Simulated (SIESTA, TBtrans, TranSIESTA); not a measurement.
# Transport through 11 atomic layers of ZnSe(001), Se-terminated, between Au(100) leads (relaxed at zero bias, lead layers held), part 3 of 4

Which level of theory is enough for the transmission of 11 atomic layers of ZnSe(001), Se-terminated, between Au(100) leads (relaxed at zero bias, lead layers held)? The current runs along the third cell vector; the first and last atoms are layers of the leads.

SIESTA 5.4.2, TranSIESTA 5.4.2 and TBtrans 5.4.2; PBE, numerical atomic orbitals (DZP), PseudoDojo norm-conserving files converted to PSML; other levels are named step by step (the session's first sound run).

So far, conductance (G₀): step 5 (T(E) at 0 V) 0.00385. Also open channels of the lead: step 5 1.92.

**6. Self-consistent junction, 0 V, case periodic cell**

This step: PBE, numerical atomic orbitals (DZP), PseudoDojo norm-conserving files converted to PSML; periodic run of the junction (SIESTA 5.4.2).

Changed here: periodic cell. A periodic run needs no contour and no self-energies in its cycle; at zero bias it agrees with the open one where the leads screen well.

The input, DEV.fdf:

```
SystemLabel DEV
NumberOfAtoms 37
NumberOfSpecies 3
%block ChemicalSpeciesLabel
  1 79 Au
  2 34 Se
  3 30 Zn
%endblock ChemicalSpeciesLabel
LatticeConstant 1.0 Ang
%block LatticeVectors
  4.170000 0.000000 0.000000
  0.000000 4.170000 0.000000
  0.000000 0.000000 42.254891
%endblock LatticeVectors
AtomicCoordinatesFormat Ang
%block AtomicCoordinatesAndAtomicSpecies
  0.000000 0.000000 1.042500 1
  2.085000 2.085000 1.042500 1
  2.085000 0.000000 3.127500 1
  0.000000 2.085000 3.127500 1
  0.000000 0.000000 5.212500 1
  2.085000 2.085000 5.212500 1
  2.085000 0.000000 7.297500 1
  0.000000 2.085000 7.297500 1
  -0.000000 0.000000 9.315194 1
  2.085000 2.085000 9.301234 1
  2.085000 0.000000 11.232670 1
  -0.000000 2.085000 11.389349 1
  -0.000000 0.000000 13.225969 2
  2.085000 -0.000000 14.611744 3
  2.085000 2.085000 15.974863 2
  -0.000000 2.085000 17.344929 3
  0.000000 -0.000000 18.711715 2
  2.085000 0.000000 20.085287 3
  2.085000 2.085000 21.456921 2
  0.000000 2.085000 22.825229 3
  0.000000 -0.000000 24.195214 2
  2.085000 -0.000000 25.562917 3
  2.085000 2.085000 26.950630 2
  2.085000 0.000000 28.956502 1
  0.000000 2.085000 28.802732 1
  -0.000000 0.000000 30.908016 1
  2.085000 2.085000 30.892232 1
  2.085000 0.000000 32.930048 1
  -0.000000 2.085000 32.933043 1
  0.000000 0.000000 34.957391 1
  2.085000 2.085000 34.957391 1
  2.085000 0.000000 37.042391 1
  0.000000 2.085000 37.042391 1
  0.000000 0.000000 39.127391 1
  2.085000 2.085000 39.127391 1
  2.085000 0.000000 41.212391 1
  0.000000 2.085000 41.212391 1
%endblock AtomicCoordinatesAndAtomicSpecies
XC.Functional GGA
XC.Authors PBE
PAO.BasisSize DZP
PAO.EnergyShift 0.01 Ry
PAO.SplitNorm 0.15
Mesh.Cutoff 300 Ry
ElectronicTemperature 300 K
Spin non-polarized
MaxSCFIterations 200
SCF.MustConverge true
SCF.DM.Tolerance 0.0001
SCF.H.Tolerance 0.001 eV
SCF.Mixer.Method Pulay
SCF.Mixer.Weight 0.05
SCF.Mixer.History 10
WriteMullikenPop 1
%block kgrid.MonkhorstPack
  6 0 0 0.0
  0 6 0 0.0
  0 0 2 0.0
%endblock kgrid.MonkhorstPack
%block TS.Elecs
  Left
  Right
%endblock TS.Elecs
%block TS.Elec.Left
  HS ELEC.TSHS
  DM-init bulk
  chemical-potential Left
  semi-inf-direction -A3
  electrode-position 1
  bulk true
  Eta 0.0001 eV
  Out-of-core true
  tbt.Out-of-core false
%endblock TS.Elec.Left
%block TS.Elec.Right
  HS ELEC.TSHS
  DM-init bulk
  chemical-potential Right
  semi-inf-direction +A3
  electrode-position end -1
  bulk true
  Eta 0.0001 eV
  Out-of-core true
  tbt.Out-of-core false
%endblock TS.Elec.Right
%block TS.ChemPots
  Left
  Right
%endblock TS.ChemPots
%block TS.ChemPot.Left
  mu V/2
  contour.eq
    begin
      C-Left
      T-Left
    end
%endblock TS.ChemPot.Left
%block TS.Contour.C-Left
  part circle
  from -150.0 eV + V/2 to -10 kT + V/2
  points 40
  method g-legendre
%endblock TS.Contour.C-Left
%block TS.Contour.T-Left
  part tail
  from prev to inf
  points 10
  method g-fermi
%endblock TS.Contour.T-Left
%block TS.ChemPot.Right
  mu -V/2
  contour.eq
    begin
      C-Right
      T-Right
    end
%endblock TS.ChemPot.Right
%block TS.Contour.C-Right
  part circle
  from -150.0 eV - V/2 to -10 kT - V/2
  points 40
  method g-legendre
%endblock TS.Contour.C-Right
%block TS.Contour.T-Right
  part tail
  from prev to inf
  points 10
  method g-fermi
%endblock TS.Contour.T-Right
TS.Elecs.Neglect.Principal true
TS.Contours.Eq.Pole 2.5 eV
%block TS.Contours.nEq
  neq
%endblock TS.Contours.nEq
%block TS.Contour.nEq.neq
  part line
  from -|V|/2 - 5 kT to |V|/2 + 5 kT
  delta 0.02 eV
  method mid-rule
%endblock TS.Contour.nEq.neq
Diag.ParallelOverK true
SaveElectrostaticPotential true
DM.UseSaveDM true
SolutionMethod diagon
TS.HS.Save true
```

Run with:

```bash
$ OMP_NUM_THREADS=1 mpirun -n 4 siesta DEV.fdf > periodic.scf0.out
```

Log:

```text
[...]
initatomlists: Number of atoms, orbitals, and projectors:     37   697   848
siesta: k-grid: Number of k-points = 46
Attempting to read DM from file... Failed...
InitMesh: MESH = 48 x 48 x 450 = 1036800
[...]
iscf     Eharris(eV)        E_KS(eV)     FreeEng(eV)     dDmax    Ef(eV) dHmax(eV)
[...]
scf:   25  -153038.682852  -153038.682850  -153038.709007  0.000081 -1.922945  0.002602
   scf:   26  -153038.682853  -153038.682852  -153038.709008  0.000065 -1.922997  0.002022
   scf:   27  -153038.682854  -153038.682853  -153038.709009  0.000075 -1.923083  0.001293
   scf:   28  -153038.682852  -153038.682853  -153038.709009  0.000037 -1.923079  0.000575
[...]
SCF Convergence by DM+H criterion
max |DM_out - DM_in|         :     0.0000374950
max |H_out - H_in|      (eV) :     0.0005751257
SCF cycle converged after 28 iterations
siesta:         Total = -153038.682853
siesta:         Fermi =      -1.923079
Job completed
```

Wall time 8.3 min (4 MPI ranks of Arm Neoverse V1, shared host); peak memory 1.3 GiB.

Counted from each run's Fermi level, the end layer's on-site energies lie 0.011 eV from those of the bulk electrode, a small step on average.

**7. Transmission at zero bias, case periodic cell**

This step: PBE, numerical atomic orbitals (DZP), PseudoDojo norm-conserving files converted to PSML; Hamiltonian of the periodic cell between leads' self-energies (TBtrans 5.4.2).

The input, TBT.fdf:

```
TS.Voltage 0 eV
TBT.HS DEV.TSHS
%block TBT.k
  12 0 0 0.0
  0 12 0 0.0
  0 0 1 0.0
%endblock TBT.k
%block TBT.Contour.line
  from -0.62 eV to 0.62 eV
  delta 0.04 eV
  method mid-rule
%endblock TBT.Contour.line
TBT.T.Bulk true
TBT.DOS.Gf true
TBT.T.Eig 0
TBT.Elecs.Eta 0.0001 eV
%include DEV.fdf
```

Run with:

```bash
$ OMP_NUM_THREADS=1 mpirun -n 4 tbtrans TBT.fdf > periodic.tbt0.out
```

Log:

```text
[set-up: chosen lines alone; mixer, timer, moment and ruler lines and repeats of a warning are left out throughout]
                           *  WELCOME TO TBtrans  *
reinit: Reading from file TBT.fdf
reinit: System Label: DEV
tbt: Number of transport k-points = 74
tbt: Electronic temperature (reference)             =  300.0000 K
tbt: No applied bias
tbt:           >> Electrodes <<
tbt: >> Left
tbt:   Chemical shift                               =    0.000000 eV
tbt:   Electronic temperature                       =  300.000000 K
[...]
tbt:   Electronic temperature                       =  300.000000 K
tbt:   Electrode self-energy imaginary Eta          =  0.1000E-03 eV
ts:              >> TBtrans contour <<
 Left principal cell is perfect!
 Right principal cell is perfect!
Region (21): [A]-device
  [ 9 -- 29 ]
  [ 1 -- 8 ]
  [ 9 -- 14 ]
  [ 30 -- 37 ]
  [ 23 -- 29 ]
Region (5): [TRI] device region
tbt: [memory] sum of electrode and sparse: 9.847 MB
tbt: Estimated file size of DEV.TBT.nc: 6.135 MB
[...]
Currents (ensure entire Fermi function window):
Left -> Right, V [V] / I [A]:  0.00000     V /  0.00000     A
Left -> Right, V [V] / P [W]:  0.00000     V /  0.00000     W
```

Elapsed: 4.2 min, on 4 MPI ranks; peak memory 0.22 GiB.

One spin. Table of transmission by energy, zero at the Fermi level:

```csv
energy (eV),transmission
-0.600,0.0324
-0.520,0.00649
-0.440,0.00514
-0.400,0.00485
-0.320,0.00547
-0.240,0.00370
-0.120,0.00335
-0.040,0.00328
0.000,0.00328
0.040,0.00330
0.120,0.00339
0.240,0.00370
0.320,0.00404
0.400,0.00453
0.520,0.00566
0.600,0.00685
```

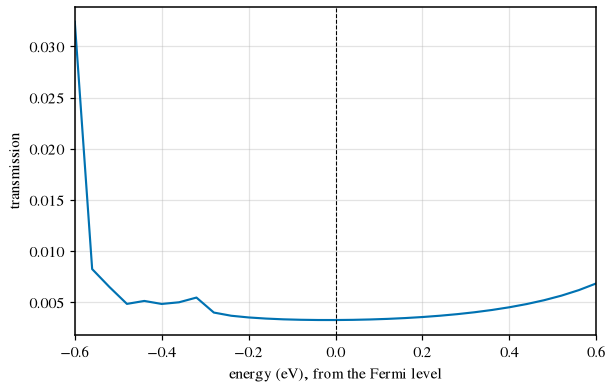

Transmission, plotted against energy.

The conductance is 0.00329 G0, 14 % under that of the case PBE, DZP. Per area that is a resistance of 0.681 Ω µm².

**8. Self-consistent junction, 0 V, case basis SZP, periodic cell**

This step: PBE, numerical atomic orbitals (SZP), PseudoDojo norm-conserving files converted to PSML; periodic run of the junction (SIESTA 5.4.2).

Changed here: basis SZP, periodic cell. A smaller basis is cheaper as a rule and a larger one more complete; the conductance shows what that is worth. The electrode was run again at this level first.

Edit DEV.fdf of step 6 so:

```diff
@@ -56,3 +56,3 @@
 XC.Authors PBE
-PAO.BasisSize DZP
+PAO.BasisSize SZP
 PAO.EnergyShift 0.01 Ry
```

Run with:

```bash
$ OMP_NUM_THREADS=1 mpirun -n 4 siesta DEV.fdf > szp.scf0.out
```

Log:

```text
[...]
initatomlists: Number of atoms, orbitals, and projectors:     37   487   848
siesta: k-grid: Number of k-points = 46
Attempting to read DM from file... Failed...
InitMesh: MESH = 48 x 48 x 450 = 1036800
[...]
iscf     Eharris(eV)        E_KS(eV)     FreeEng(eV)     dDmax    Ef(eV) dHmax(eV)
[...]
scf:   23  -153022.974571  -153022.974546  -153022.999408  0.000217 -1.767030  0.005107
   scf:   24  -153022.974553  -153022.974550  -153022.999409  0.000105 -1.767385  0.002550
   scf:   25  -153022.974549  -153022.974550  -153022.999410  0.000032 -1.767776  0.001074
   scf:   26  -153022.974550  -153022.974550  -153022.999410  0.000006 -1.767784  0.000791
[...]
SCF Convergence by DM+H criterion
max |DM_out - DM_in|         :     0.0000064080
max |H_out - H_in|      (eV) :     0.0007911644
SCF cycle converged after 26 iterations
siesta:         Total = -153022.974550
siesta:         Fermi =      -1.767784
Job completed
```

The job ended after 3.2 min (4 MPI ranks; peak memory 1.1 GiB).

Counted from each run's Fermi level, the end layer's on-site energies lie 0.011 eV from those of the bulk electrode, a small step on average. The largest force on an atom between the electrode layers is 0.43 eV/Å.

**9. Transmission at zero bias, case basis SZP, periodic cell**

This step: PBE, numerical atomic orbitals (SZP), PseudoDojo norm-conserving files converted to PSML; Hamiltonian of the periodic cell between leads' self-energies (TBtrans 5.4.2).

TBT.fdf is that of step 7.

Run with:

```bash
$ OMP_NUM_THREADS=1 mpirun -n 4 tbtrans TBT.fdf > szp.tbt0.out
```

Log:

```text
[set-up: chosen lines alone; mixer, timer, moment and ruler lines and repeats of a warning are left out throughout]
                           *  WELCOME TO TBtrans  *
reinit: Reading from file TBT.fdf
reinit: System Label: DEV
tbt: Number of transport k-points = 74
tbt: Electronic temperature (reference)             =  300.0000 K
tbt: No applied bias
tbt:           >> Electrodes <<
tbt: >> Left
tbt:   Chemical shift                               =    0.000000 eV
tbt:   Electronic temperature                       =  300.000000 K
[...]
tbt:   Electronic temperature                       =  300.000000 K
tbt:   Electrode self-energy imaginary Eta          =  0.1000E-03 eV
ts:              >> TBtrans contour <<
 Left principal cell is perfect!
 Right principal cell is perfect!
Region (21): [A]-device
  [ 9 -- 29 ]
  [ 1 -- 8 ]
  [ 9 -- 14 ]
  [ 30 -- 37 ]
  [ 23 -- 29 ]
Region (5): [TRI] device region
tbt: [memory] sum of electrode and sparse: 6.061 MB
tbt: Estimated file size of DEV.TBT.nc: 4.296 MB
[...]
Currents (ensure entire Fermi function window):
Left -> Right, V [V] / I [A]:  0.00000     V /  0.00000     A
Left -> Right, V [V] / P [W]:  0.00000     V /  0.00000     W
```

It took 86 s on 4 MPI ranks; peak memory 0.2 GiB.

One spin. Table of transmission by energy, zero at the Fermi level:

```
energy (eV)  transmission
     -0.600       0.00241
     -0.480       0.00224
     -0.400       0.00259
     -0.320       0.00116
     -0.200        8.6e-4
     -0.080        7.4e-4
      0.000        6.8e-4
      0.080        6.4e-4
      0.200        6.1e-4
      0.320        6.0e-4
      0.480        6.1e-4
      0.600        6.5e-4
```

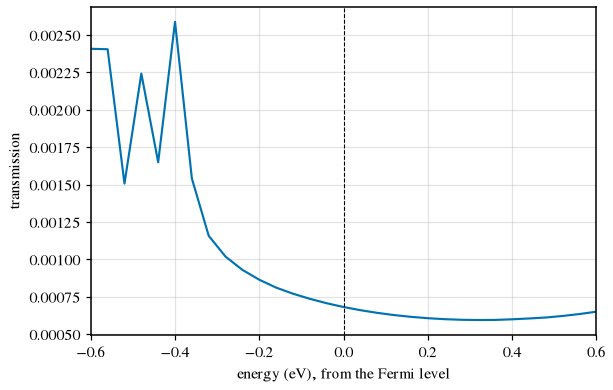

Transmission against energy.

The conductance is 6.9e-4 G0, 0.18 times that of the case PBE, DZP. The thermopower is positive, since T(E) falls through the Fermi level. Per area that is a resistance of 3.27 Ω µm².

**10. The junction at zero bias, case functional LDA, periodic cell**

This step: LDA, numerical atomic orbitals (DZP), PseudoDojo norm-conserving files converted to PSML; periodic run of the junction (SIESTA 5.4.2).

Changed here: functional LDA, periodic cell. The functional moves the levels of the channel against the Fermi level. The electrode was run again at this level first.

Edit DEV.fdf of step 8 so:

```diff
@@ -54,5 +54,5 @@
 %endblock AtomicCoordinatesAndAtomicSpecies
-XC.Functional GGA
-XC.Authors PBE
-PAO.BasisSize SZP
+XC.Functional LDA
+XC.Authors PW92
+PAO.BasisSize DZP
 PAO.EnergyShift 0.01 Ry
```

Run with:

```bash
$ OMP_NUM_THREADS=1 mpirun -n 4 siesta DEV.fdf > lda.scf0.out
```

Log:

```text
[...]
initatomlists: Number of atoms, orbitals, and projectors:     37   697   848
siesta: k-grid: Number of k-points = 46
Attempting to read DM from file... Failed...
InitMesh: MESH = 48 x 48 x 450 = 1036800
[...]
iscf     Eharris(eV)        E_KS(eV)     FreeEng(eV)     dDmax    Ef(eV) dHmax(eV)
[...]
scf:   26  -152553.342788  -152553.342788  -152553.368701  0.000037 -2.312595  0.002570
   scf:   27  -152553.342790  -152553.342789  -152553.368701  0.000051 -2.312802  0.001356
   scf:   28  -152553.342790  -152553.342790  -152553.368702  0.000019 -2.312881  0.001166
   scf:   29  -152553.342790  -152553.342790  -152553.368702  0.000029 -2.312888  0.000783
[...]
SCF Convergence by DM+H criterion
max |DM_out - DM_in|         :     0.0000294003
max |H_out - H_in|      (eV) :     0.0007828438
SCF cycle converged after 29 iterations
siesta:         Total = -152553.342790
siesta:         Fermi =      -2.312888
Job completed
```

It took 8.8 min on 4 MPI ranks; peak memory 1.3 GiB.

Counted from each run's Fermi level, the end layer's on-site energies lie 0.014 eV from those of the bulk electrode, a small step on average. The largest force on an atom between the electrode layers is 0.39 eV/Å.

**11. Transmission at zero bias, case functional LDA, periodic cell**

This step: LDA, numerical atomic orbitals (DZP), PseudoDojo norm-conserving files converted to PSML; Hamiltonian of the periodic cell between leads' self-energies (TBtrans 5.4.2).

TBT.fdf is that of step 9.

Run with:

```bash
$ OMP_NUM_THREADS=1 mpirun -n 4 tbtrans TBT.fdf > lda.tbt0.out
```

Log:

```text
[set-up: chosen lines alone; mixer, timer, moment and ruler lines and repeats of a warning are left out throughout]
                           *  WELCOME TO TBtrans  *
reinit: Reading from file TBT.fdf
reinit: System Label: DEV
tbt: Number of transport k-points = 74
tbt: Electronic temperature (reference)             =  300.0000 K
tbt: No applied bias
tbt:           >> Electrodes <<
tbt: >> Left
tbt:   Chemical shift                               =    0.000000 eV
tbt:   Electronic temperature                       =  300.000000 K
[...]
tbt:   Electronic temperature                       =  300.000000 K
tbt:   Electrode self-energy imaginary Eta          =  0.1000E-03 eV
ts:              >> TBtrans contour <<
 Left principal cell is perfect!
 Right principal cell is perfect!
Region (21): [A]-device
  [ 9 -- 29 ]
  [ 1 -- 8 ]
  [ 9 -- 14 ]
  [ 30 -- 37 ]
  [ 23 -- 29 ]
Region (5): [TRI] device region
tbt: [memory] sum of electrode and sparse: 9.782 MB
tbt: Estimated file size of DEV.TBT.nc: 6.135 MB
[...]
Currents (ensure entire Fermi function window):
Left -> Right, V [V] / I [A]:  0.00000     V /  0.00000     A
Left -> Right, V [V] / P [W]:  0.00000     V /  0.00000     W
```

It took 4.2 min on 4 MPI ranks; peak memory 0.22 GiB.

One spin. Transmission against energy, zero at the Fermi level:

```
energy (eV)  transmission
     -0.600        0.0128
     -0.560        0.0268
     -0.480       0.00762
     -0.320       0.00682
     -0.280       0.00858
     -0.200       0.00543
     -0.080       0.00508
      0.000       0.00509
      0.080       0.00523
      0.200       0.00572
      0.320       0.00662
      0.480       0.00887
      0.600        0.0121
```

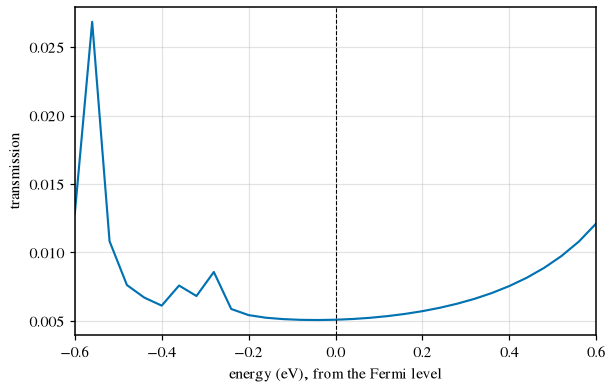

Transmission against energy.

The conductance is 0.00512 G0, 33 % over that of the case PBE, DZP. Per area that is a resistance of 0.439 Ω µm².

**12. The junction at zero bias**

This step: PBE, numerical atomic orbitals (DZP), PseudoDojo norm-conserving files converted to PSML; periodic run of the junction (SIESTA 5.4.2).

 The transverse mesh named in this case acts in the transmission step alone.

Edit DEV.fdf of step 10 so:

```diff
@@ -54,4 +54,4 @@
 %endblock AtomicCoordinatesAndAtomicSpecies
-XC.Functional LDA
-XC.Authors PW92
+XC.Functional GGA
+XC.Authors PBE
 PAO.BasisSize DZP
```

Run with:

```bash
$ OMP_NUM_THREADS=1 mpirun -n 4 siesta DEV.fdf > dense.scf0.out
```

Log:

```text
[...]
initatomlists: Number of atoms, orbitals, and projectors:     37   697   848
siesta: k-grid: Number of k-points = 46
Attempting to read DM from file... Failed...
InitMesh: MESH = 48 x 48 x 450 = 1036800
[...]
iscf     Eharris(eV)        E_KS(eV)     FreeEng(eV)     dDmax    Ef(eV) dHmax(eV)
[...]
scf:   25  -153038.682852  -153038.682850  -153038.709007  0.000081 -1.922945  0.002602
   scf:   26  -153038.682853  -153038.682852  -153038.709008  0.000065 -1.922997  0.002022
   scf:   27  -153038.682854  -153038.682853  -153038.709009  0.000075 -1.923083  0.001293
   scf:   28  -153038.682852  -153038.682853  -153038.709009  0.000037 -1.923079  0.000575
[...]
SCF Convergence by DM+H criterion
max |DM_out - DM_in|         :     0.0000374950
max |H_out - H_in|      (eV) :     0.0005751257
SCF cycle converged after 28 iterations
siesta:         Total = -153038.682853
siesta:         Fermi =      -1.923079
Job completed
```

Run time: 8.3 min. Hardware: 4 MPI ranks; peak memory 1.3 GiB.

Counted from each run's Fermi level, the end layer's on-site energies lie 0.011 eV from those of the bulk electrode, a small step on average.

(Continued in part 4 of 4.)

[Logs are printed without paths, hosts, clocks, repeated set-up lines and the standing remarks that a program may print on its own settings, such as how far it seeks lower states.]

[Hosts, paths, dates, database ids (printed as entryN), source tags and the programs' standing remarks are cut or masked in the printed files.]

[The hand estimate by Mott's formula is printed only where it lies within 25 % of the full integral.]
